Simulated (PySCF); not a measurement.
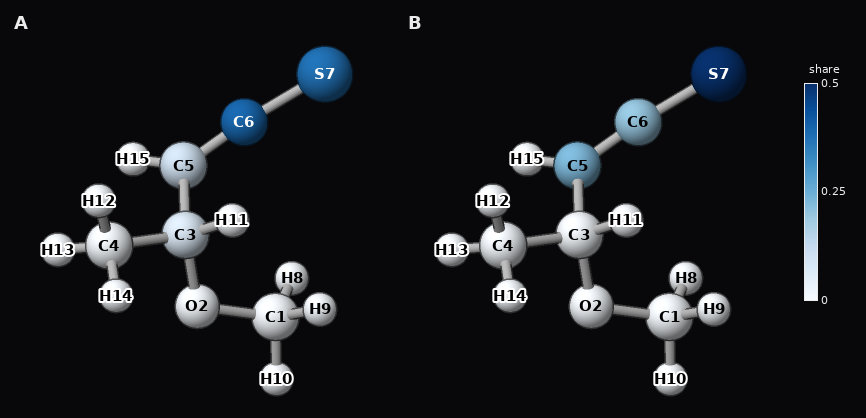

Each panel colours the atoms by their Löwdin share in one orbital (up to four of the largest shares; other atoms are shown as zero). Geometry: a distorted geometry made from a computed GFN2-xTB structure, not a minimum. Computed with B3LYP/def2-SVPD (PySCF 2.14.0).

### The panels show the HOMO, LUMO, in some order. Which is which?

A: LUMO, −2.47 eV; C6 0.39, S7 0.37, C5 0.09, C3 0.07
B: HOMO, −6.37 eV; S7 0.50, C5 0.23, C6 0.20

Timing: the TDDFT B3LYP/def2-SVPD run behind this (15 atoms in its input) took 32 s of wall time on one thread of Intel Xeon Platinum 8375C, with a peak memory of 0.91 GiB. The host was shared with other jobs.
